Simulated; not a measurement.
CH4OSi···CH4

Input file:

```
crystal:
  periodic: [false, false, false]
  atoms:
    - { symbol: Si, position_ang: [-1.356273, 0.444295, 0.326668] }
    - { symbol: C, position_ang: [1.529969, -0.828005, 0.719352] }
    - { symbol: O, position_ang: [-2.117393, 1.016676, -1.096016] }
    - { symbol: C, position_ang: [-0.696893, 0.714307, -1.381229] }
    - { symbol: H, position_ang: [1.026853, -0.317224, -0.10168] }
    - { symbol: H, position_ang: [-1.731915, -0.92242, 0.803424] }
    - { symbol: H, position_ang: [-1.121641, 1.432967, 1.425244] }
    - { symbol: H, position_ang: [2.577104, -0.479746, 0.801604] }
    - { symbol: H, position_ang: [1.517683, -1.920814, 0.545028] }
    - { symbol: H, position_ang: [1.012637, -0.612509, 1.675806] }
    - { symbol: H, position_ang: [-0.091008, 1.606851, -1.638458] }
    - { symbol: H, position_ang: [-0.548924, -0.134377, -2.079643] }
basis:
  gaussian: { orbitals: def2-SVP }
hamiltonian:
  xc: pbe
  dispersion: d4
relax:
  f_tol: 0.03
  max_steps: 50
output:
  orbitals: {}
```

Launched as:

```sh
dft run input.yaml --threads 2 --pin off --max-ram 3072MiB --backend cpu --events-out ev --progress --plain --runs-dir out
```

The fields are those of the relaxed geometry.

All numbers below come from RKS PBE-D4/def2-SVP.

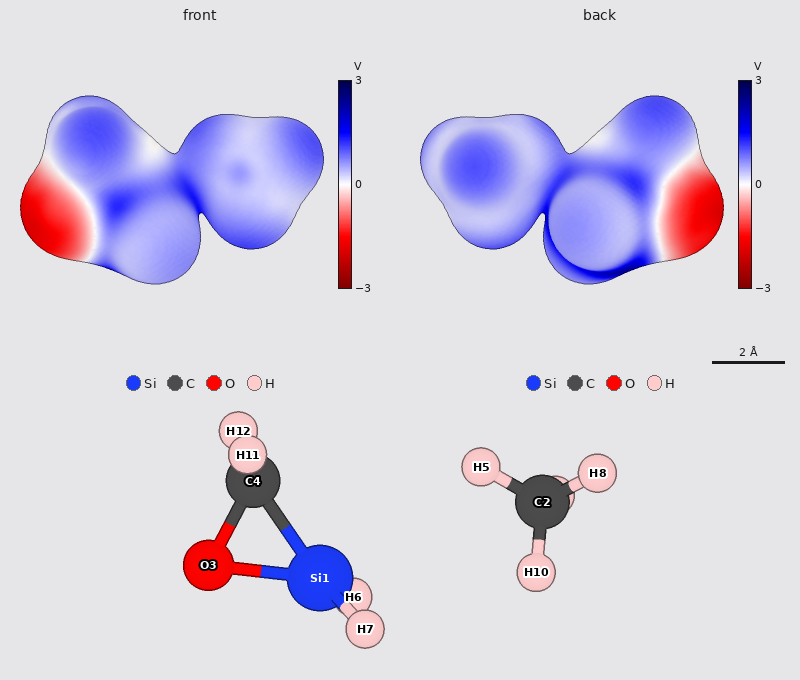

Figure 1. The electrostatic potential painted on the density surface at 0.004 e/bohr³, seen from the front and from behind; the colour scale runs from red (negative) to blue (positive). The bare structure is drawn below in the same view.

Which sites attract a positive test charge, and which a negative one?

Answer. A positive charge is drawn to the negative regions and a negative charge to the positive ones. The most negative region (about −1.8 V) lies over O3, the most positive (about +2.1 V) over Si1. O3 is a likely acceptor of a hydrogen bond.

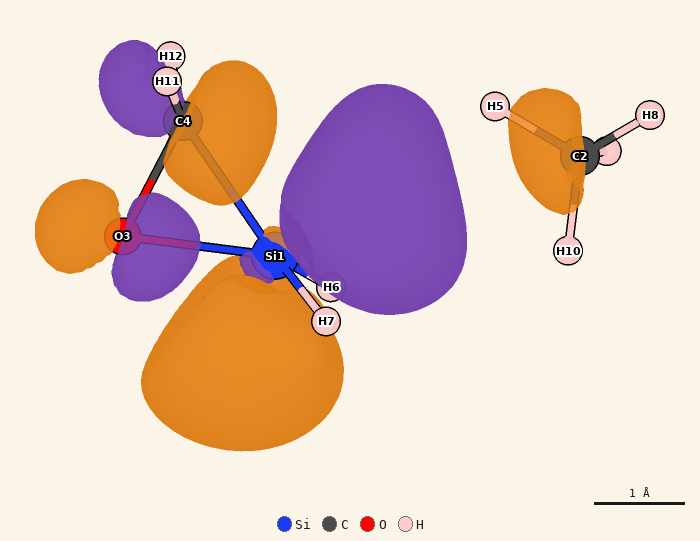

Figure 2. One frontier orbital at ±0.1 Å⁻³ᐟ² (orange and purple are the two phases), seen across its widest extent.

Which orbital is it: HOMO or LUMO?

Answer. The LUMO, at −1.04 eV. By Hirshfeld shares it lies mainly on Si1 (about 55 %), C4 (about 10 %) and O3 (about 10 %).

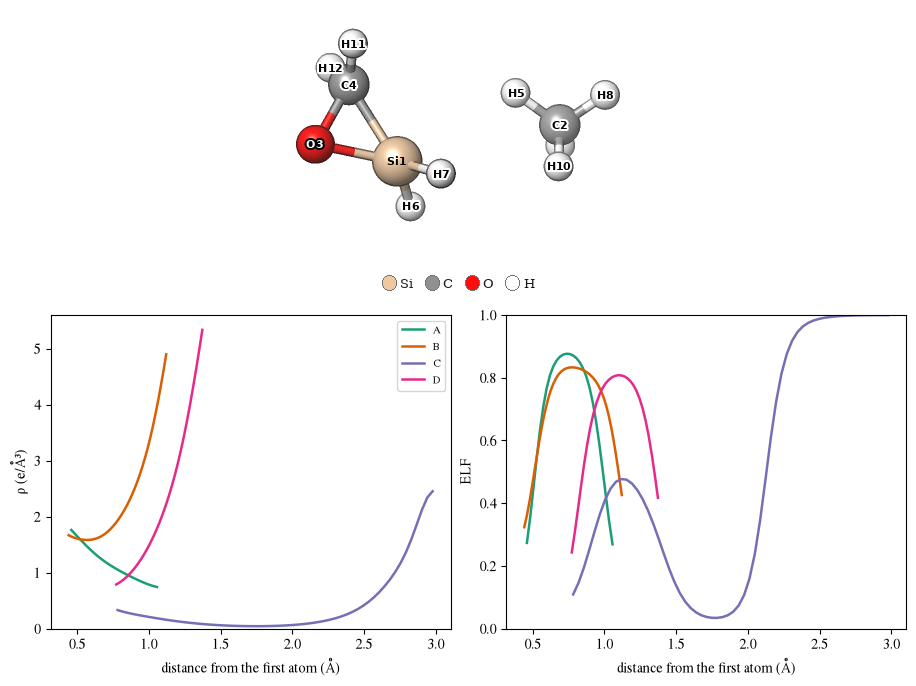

Figure 3. Total electron density and ELF along straight lines between neighbouring atoms. The curves leave out the atomic cores. The structure is drawn too.

Which curve belongs to which contact (C–O, C–Si, Si–H and Si–O)? The first atom named is at distance zero.

Answer. Curve A: C–Si (1.84 Å): the density is about 0.87 e/Å³ at the midpoint; the ELF peaks at about 0.90 between the atoms: localised, covalent bonding. Curve B: C–O (1.47 Å): ρ is about 1.8 e/Å³ halfway, with its minimum of 1.6 e/Å³ about 0.6 Å from C; the ELF peaks at about 0.85 between the atoms; a polar covalent bond. Curve C: Si1···H5 (2.98 Å): the density falls to about 0.04 e/Å³ on the way; the ELF dips to about 0.05 between them (a non-bonded, intermolecular contact). Curve D: Si–O (1.72 Å): the density is about 0.96 e/Å³ at the midpoint; the ELF peaks at about 0.80 between the atoms, as expected for a polar covalent bond.

Timing: the PBE-D4/def2-SVP relaxation behind this (12 atoms in its input) took 20 s on 2 threads of Arm Neoverse V2, with a peak memory of 0.13 GiB. The host was shared with other jobs. The program was a development build.
